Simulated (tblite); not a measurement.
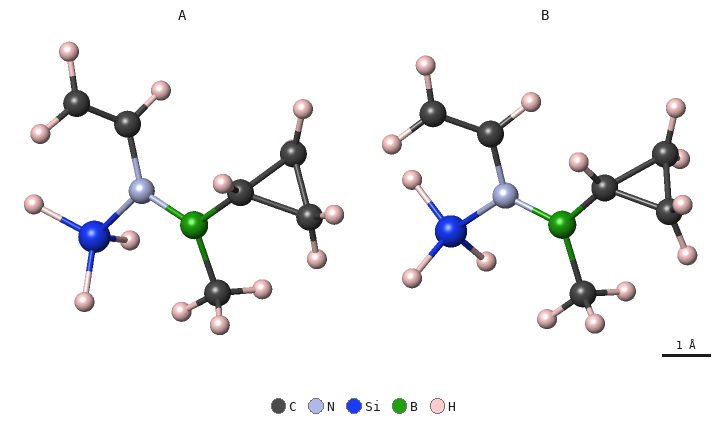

Two geometries of C₆H₁₄BNSi, drawn at one scale. One is the start of a relaxation, the other its converged end. Style: ball-and-stick. Shown at a tilt.

These are results of tblite, GFN2-xTB geometry optimisation, gas phase, not measurements. 

**Which of the two is the end point?**

Structure B is the relaxed one. After 111 geometry steps the energy has fallen by 91.9 kJ/mol. The atom that moves furthest after the best rigid fit is an H atom (0.93 Å). By element the largest moves are H 0.93 Å, C 0.38 Å, B 0.27 Å, Si 0.19 Å, N 0.10 Å. Among the contacts that change: B–N 1.505 → 1.419 Å, C–H 1.130 → 1.081 Å, N–Si 1.802 → 1.760 Å, C–N 1.439 → 1.404 Å. Bond angles that change, for instance: C–C–H 121.9° → 113.1°, Si–N–B 117.6° → 125.0°, H–C–H 113.6° → 106.3°. Among other motions, torsion angles change about N–Si by about 40°, C–N by about 30°.

The GFN2-xTB geometry optimisation behind this (23 atoms in its input) took 1.8 s (wall time) on one thread of Arm Neoverse N1, with a peak memory of 0.18 GiB. The host was shared, so the time is rough.
